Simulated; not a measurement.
**SiNHF3 (SMILES [NH][Si](F)(F)F) at U-r2SCAN/6-31G(d) (spherical functions)**

Aim: the vertical ionisation energy of SiNHF3 at U-r2SCAN/6-31G* (spherical functions), from 2 runs. 

The calculation is run with an electronic-structure code.

86 further runs of the same task are left out: 2 that didn't finish, 84 set aside as unsound or not needed. Runs told in other sessions of the task aren't counted.

**1. The molecule**

SiNHF3 has 6 atoms, charge 0, and is taken as a doublet. SMILES: `[NH][Si](F)(F)F`. The shape is that of a PBE0-D4/def2-TZVP optimisation.

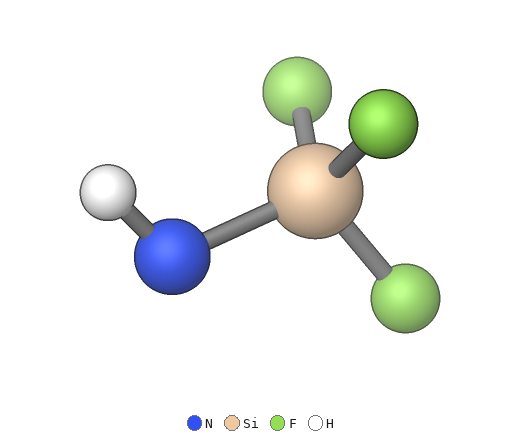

Viewed from a chosen angle; nitrogen blue, silicon light orange, fluorine green, hydrogen white.

**2. The energy at U-r2SCAN/6-31G(d) (spherical functions)**

run.yaml reads:

```yaml
basis:
  gaussian:
    orbitals: 6-31G_st_-spherical.json
crystal:
  periodic: [false, false, false]
  atoms:
    - symbol: "N"
      position_ang: [-0.974500, 0.604600, 0.713900]
    - symbol: Si
      position_ang: [0.193600, -0.089600, -0.346100]
    - symbol: F
      position_ang: [-0.087100, 0.387600, -1.812600]
    - symbol: F
      position_ang: [0.123100, -1.661400, -0.330200]
    - symbol: F
      position_ang: [1.652300, 0.359600, 0.035600]
    - symbol: H
      position_ang: [-0.865300, 0.335400, 1.693200]
magnetization:
  spin_polarized: true
  initial_magnetization: 1
hamiltonian:
  xc: r2scan
accuracy: high
output: {orbitals: {seedname: orbitals}}
```

The basis set 6-31G* is read from a file made from the Basis Set Exchange's data (not shown).

Run with:

```sh
$ dft run run.yaml --threads 1 --pin off --max-ram 3480MiB --events-out events.jsonl --progress --plain --runs-dir runs
```

What it wrote:

```text
Warning: RAYON_NUM_THREADS=1 ignored (pool sized by the plan → 1); use --threads N
Functional definition: r2SCAN
  name "r2SCAN"
  parameter k0 = 0.174
  parameter k1 = 0.065
  parameter a1 = 4.9479
  exchange = r2scan_x(k0 = k0, k1 = k1, a1 = a1)
  correlation = r2scan_c
1642 factors; integrals over basis functions are off by at most 3.9e-9 eV
mean field evaluation 1: about -17527.6925 eV, gradient 3.9e1 eV
mean field evaluation 2: about -17522.8806 eV, gradient 5.4e1 eV
mean field evaluation 4: about -17532.6521 eV, gradient 1.6e0 eV
mean field evaluation 8: about -17532.6603 eV, gradient 3.0e-2 eV
mean field evaluation 16: about -17532.6603 eV, gradient 7.1e-5 eV
mean field evaluation 32: about -17531.9145 eV, gradient 6.8e0 eV
mean field -17532.66029324 eV, -644.3133817127 hartree, gradient 4.8e-8 eV, S^2 0.753970; 2 other end points of the search recorded, 0 dependent functions left out
reference -17532.66029582 eV, -644.3133818075 hartree; 25, 24 occupied and 51, 52 virtual orbitals, 1642 factors
Total energy: -17532.66029582 eV, -644.3133818075 hartree
```

It took 29 s on 1 thread of Arm Neoverse V1, shared host; peak memory 0.37 GiB.

**3. The singlet cation at the same level**

in.yaml reads:

```yaml
crystal:
  periodic: [false, false, false]
  atoms:
    - {symbol: "N", position_ang: [-0.974500, 0.604600, 0.713900]}
    - {symbol: Si, position_ang: [0.193600, -0.089600, -0.346100]}
    - {symbol: F, position_ang: [-0.087100, 0.387600, -1.812600]}
    - {symbol: F, position_ang: [0.123100, -1.661400, -0.330200]}
    - {symbol: F, position_ang: [1.652300, 0.359600, 0.035600]}
    - {symbol: H, position_ang: [-0.865300, 0.335400, 1.693200]}
basis:
  gaussian:
    orbitals: 6-31G_st_-spherical.json
total_charge: 1
hamiltonian:
  xc: {name: r2SCAN}
accuracy: high
output: {orbitals: {seedname: orbitals}}
```

The basis set 6-31G* is read from a file made from the Basis Set Exchange's data (not shown).

Run with:

```sh
$ dft run in.yaml --threads 1 --pin off --max-ram 3480MiB --events-out events.jsonl --progress --plain --runs-dir runs
```

What it wrote:

```text
Warning: RAYON_NUM_THREADS=1 ignored (pool sized by the plan → 1); use --threads N
[... 7 set-up lines as earlier in the session ...]
1641 factors; integrals over basis functions are off by at most 3.9e-9 eV
mean field evaluation 1: about -17508.5880 eV, gradient 8.4e1 eV
mean field evaluation 2: about -17432.1212 eV, gradient 2.1e2 eV
mean field evaluation 4: about -17518.7626 eV, gradient 1.9e1 eV
mean field evaluation 8: about -17519.6280 eV, gradient 1.1e0 eV
mean field evaluation 16: about -17519.6300 eV, gradient 1.2e-3 eV
mean field evaluation 32: about -17517.8305 eV, gradient 7.1e0 eV
mean field -17519.62997100 eV, -643.8345262026 hartree, gradient 3.9e-8 eV, S^2 0.000000; 3 other end points of the search recorded, 0 dependent functions left out
reference -17519.62997181 eV, -643.8345262325 hartree; 24, 24 occupied and 52, 52 virtual orbitals, 1641 factors
Total energy: -17519.62997181 eV, -643.8345262325 hartree
```

Run time: 15 s. Hardware: 1 thread of Arm Neoverse V1, shared host; peak memory 0.23 GiB.

**4. What came out**

Level: U-r2SCAN/6-31G* (spherical functions).

| quantity | value |
| --- | --- |
| doublet SiNHF3: total energy | -644.31338 Eh |
| doublet SiNHF3: HOMO energy (highest over α and β) | -7.63 eV |
| doublet SiNHF3: LUMO energy (lowest over α and β) | -5.01 eV |
| doublet SiNHF3: ⟨S²⟩ | 0.754 |
| singlet cation: total energy | -643.83453 Eh |
| singlet cation: HOMO energy | -16.87 eV |
| singlet cation: LUMO energy | -16.35 eV |
| singlet cation: HOMO–LUMO gap | 0.52 eV |
| vertical ionisation energy (to the singlet cation) | 13.030 eV |

What this shows: The vertical ionisation energy comes to 13.03 eV (1257 kJ/mol). Only the singlet of the ionised species was computed; a triplet could lie lower.
